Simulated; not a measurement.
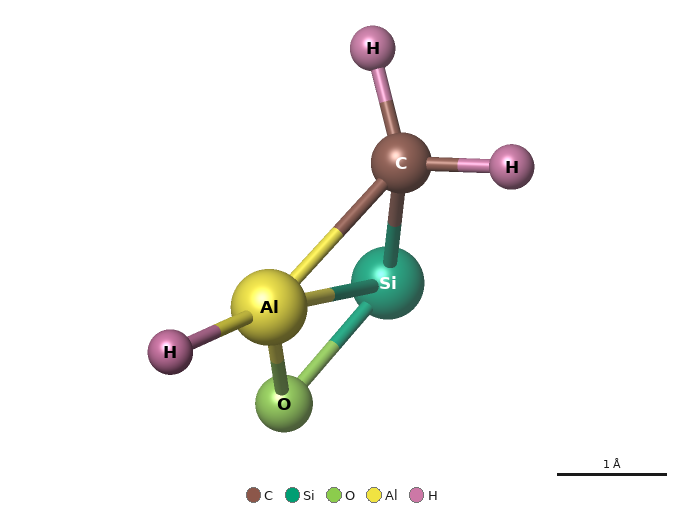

Computed geometry: PBE0-D4/def2-TZVP optimisation. No frequency run is at hand to confirm it as a minimum.

**What is the molecular formula?**

CH₃AlOSi, 7 atoms: 1 carbon, 3 hydrogen, 1 aluminium, 1 oxygen and 1 silicon.

**How many bonds of each kind are drawn?**

2 C–H, 1 C–Si, 1 O–Si, 1 C–Al, 1 Al–O, 1 Al–H, 1 Al–Si. Sticks follow a distance rule.

Timing: the PBE0-D4/def2-TZVP run behind this (7 atoms in its input) took 70 s on 2 threads of Arm Neoverse V2. The host was shared with other jobs. The program was a development build.
